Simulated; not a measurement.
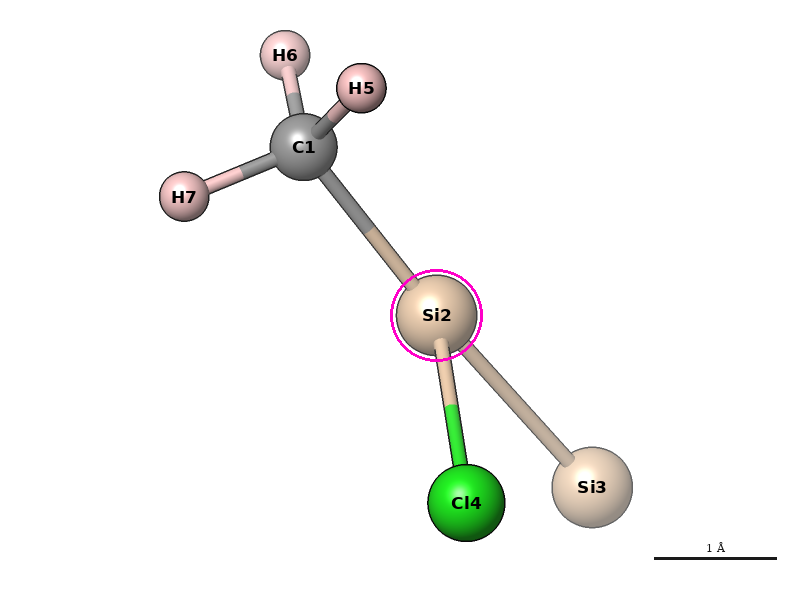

Orthographic view. Atoms fade into the background with distance from the viewer. Computed geometry: PBE-D4/def2-SVP optimisation. No frequency run is at hand to confirm it as a minimum.

Which atoms are bonded to the circled atom?

The circled atom is Si2; it is bonded to C1, Si3, Cl4.

Which atom is farthest from the viewer?

Si3, 1.6 Å behind the mean position.

Of C1 and H5, which is nearer the viewer?

H5; the bond to C1 points away from the viewer, so it looks shorter than its 1.11 Å.

Timing: the run behind this (7 atoms in its input) took 25 s (wall time) on 2 threads of AMD EPYC 7B13. The host was shared with other jobs. The program was a development build.
